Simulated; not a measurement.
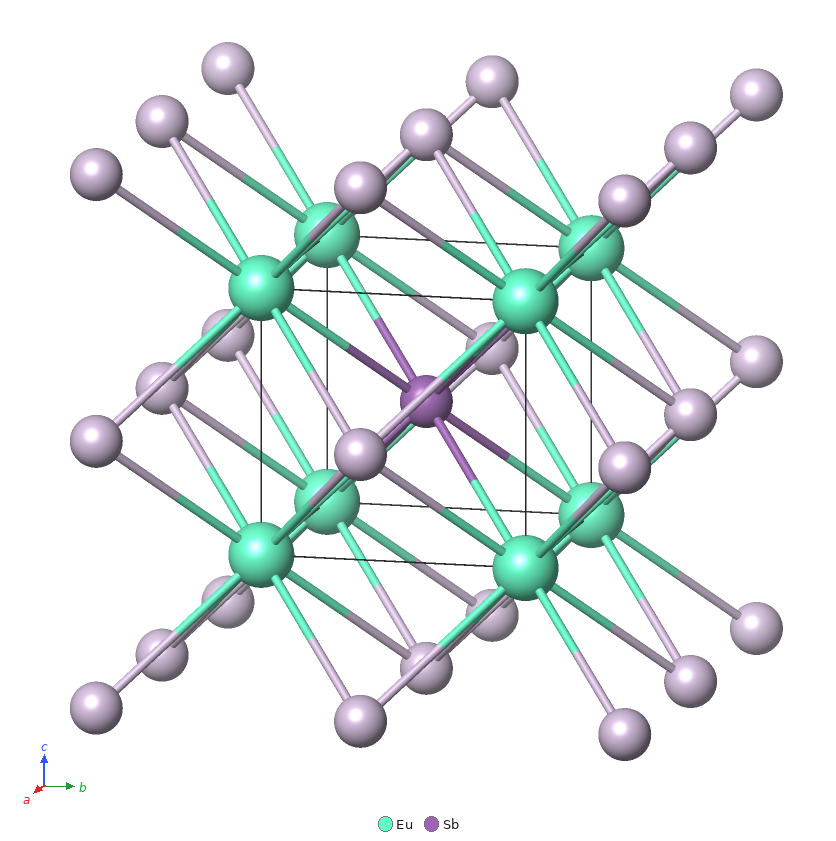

A ball-and-stick rendering, viewed slightly off an axis. The wireframe shows the conventional unit cell. Bonded atoms from the next cells complete the picture, in fainter colours.

EuSb, caesium chloride (CsCl, B2) type, space group Pm-3m (No. 221), a = 3.934 Å, b = 3.934 Å, c = 3.934 Å, α = 90.00°, β = 90.00°, γ = 90.00°. The structure was taken from a structure type filled with these elements by a generator (whether the compound takes this form wasn't checked). Earlier steps of the study may have refined or changed the cell and positions. A calculation with the program used it as input.

This one geometry was computed with an electronic-structure code (DFT, plane waves, PAW) at four levels of theory: r2SCAN, LDA, PBEsol and PBE.

### Which level gives the highest pressure at this volume, and what does that say about its equilibrium volume?

Highest: r2SCAN (0.0 GPa) and PBE (0.0 GPa), which points to the largest equilibrium volume. Lowest, with the smallest volume: LDA (-4.3 GPa). Levels within 0.5 GPa of each other can't be told apart.

### How does the band gap change with the level of theory?

All levels give a metal.

### Collect the results in a table.

| level | cutoff (eV) | k-mesh of the run's cell | gap (eV) | pressure (GPa) | absolute moment (μB/atom) |
| --- | --- | --- | --- | --- | --- |
| r2SCAN | 500 | 10×10×5 | metal | 0.0 | 3.58 |
| LDA | 420 | 10×10×5 | metal | -4.3 | 3.52 |
| PBEsol | 420 | 10×10×5 | metal | -2.6 | 3.54 |
| PBE | 420 | 10×10×5 | metal | 0.0 | 3.54 |

Gaps are taken on the k-mesh, the band path or extra points of each run.

Time and hardware: 4 timed runs behind this (inputs of 4 atoms) took 34 s to 2.4 min of wall time each, on 2 threads of Arm Neoverse V1. For example: PBEsol single point, 34 s; LDA single point, 37 s; r2SCAN single point, 79 s. Launch command: `dft run input.yaml --threads 2 --pin off --max-ram 2662MiB --backend cpu --events-out ev --progress --plain --runs-dir out`. The times give a sense of scale, and aren't a controlled comparison. The hosts were shared, and the program was a development build.
